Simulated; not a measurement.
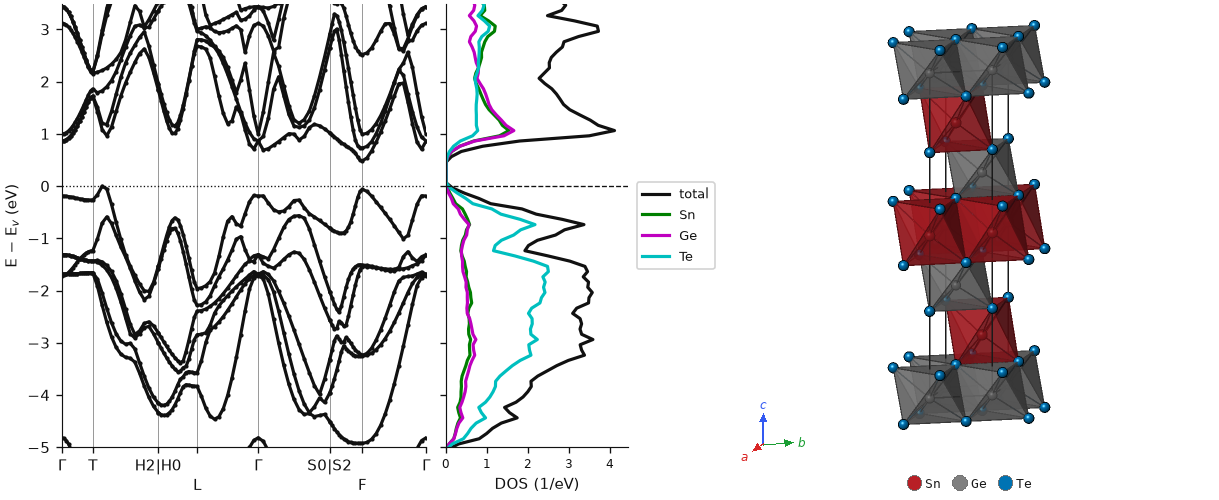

Band structure and density of states, beside the structure. Energies are counted from the top of the valence band. The partial curves are projected on Löwdin-orthogonalised atomic shells.

System: SnGeTe2, space group R3m (No. 160), 4 atoms in the cell.

```cif
data_structure
_symmetry_space_group_name_H-M 'P 1'
_symmetry_Int_Tables_number 1
_cell_length_a 7.8045
_cell_length_b 7.8045
_cell_length_c 7.8045
_cell_angle_alpha 32.520
_cell_angle_beta 32.520
_cell_angle_gamma 32.520
_cell_volume 122.17
loop_
_atom_site_label
_atom_site_type_symbol
_atom_site_fract_x
_atom_site_fract_y
_atom_site_fract_z
_atom_site_occupancy
Sn1 Sn 0.50059 0.50059 0.50059 1
Ge1 Ge 0.00066 0.00066 0.00066 1
Te1 Te 0.73306 0.73306 0.73306 1
Te2 Te 0.24469 0.24469 0.24469 1
```

Level of theory: DFT PBE, scalar-relativistic, plane waves, PAW, no spin polarisation, 12×12×12 k mesh, 420 eV cutoff, Gaussian smearing of 0.02 eV.

Question: Is there a gap? Give its size, its kind and where the band edges lie.

Answer: A semiconductor. The gap along this path is 0.49 eV and indirect, from the valence-band top between T and H2 to the conduction-band bottom at F; the smallest direct gap is 0.55 eV, at F.

Question: Which states form the band edges?

Answer: By projected weight, the top eV of the valence band is Te (65 %), Sn (20 %) and Ge (15 %); the bottom eV of the conduction band is Ge (40 %), Sn (40 %) and Te (20 %).

Question: How much do the top valence band and the lowest conduction band disperse along the path?

Answer: The top valence band spans 2.0 eV and the lowest conduction band 2.2 eV.

Question: What are the direct gaps at F, T and Γ?

Answer: The direct gaps are 0.55 eV at F, 1.99 eV at T and 1.05 eV at Γ.

The structure is an invented one, so it need not be a known or stable phase. Spin-orbit coupling is left out, which matters for Te.

Cost: the PBE single point behind this (4 atoms in its input) took 3.2 min on one thread of Intel Xeon 6975P-C (Granite Rapids), with a peak memory of 1.7 GiB. The command was `dft run input.yaml --threads 1 --pin off --max-ram 3072MiB --backend cpu --events-out ev --progress --plain --runs-dir out`. The host was shared, and the program was a development build.
